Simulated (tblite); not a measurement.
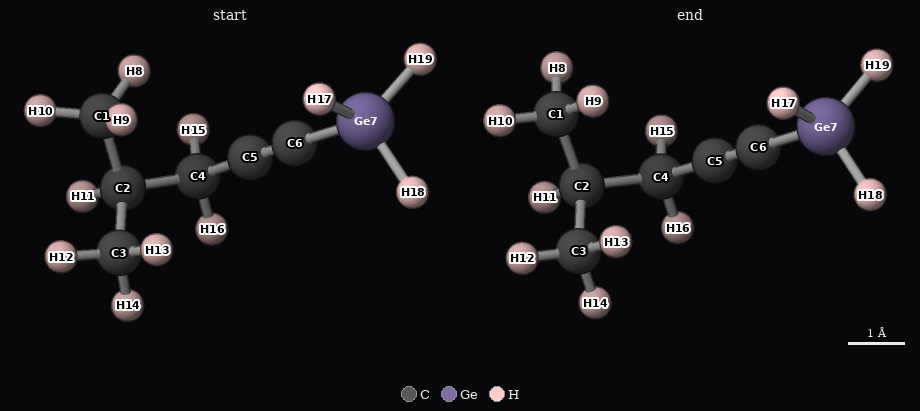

The structure of C6H12Ge before (left) and after (right) a relaxation, at one scale.

Style: ball-and-stick. Shown at a tilt.

Theory: GFN2-xTB geometry optimisation, gas phase in tblite 0.8.0. 

Question: What changed between the two?

Answer: After 108 geometry steps the energy has fallen by 0.510 eV. The largest move after the best rigid fit is that of H8, 0.72 Å. Largest moves by element: H 0.72 Å, C 0.12 Å, Ge 0.10 Å. Near-neighbour distances that change, for instance: Ge7–H18 1.566 → 1.492 Å, Ge7–H17 1.561 → 1.493 Å, Ge7–H19 1.543 → 1.492 Å, C2–C4 1.495 → 1.540 Å. Among the angles between lasting bonds that change: H8–C1–H10 114.3° → 108.4°, C2–C3–H13 115.4° → 110.2°, H9–C1–H10 113.5° → 108.6°. Among other motions, groups turn about C1–C2 by about 30°.

Run time: the GFN2-xTB geometry optimisation behind this (19 atoms in its input) took 1.9 s of wall time on one thread of Intel Xeon at 2.5 GHz, with a peak memory of 0.18 GiB. The host was shared with other jobs, which can slow a run.
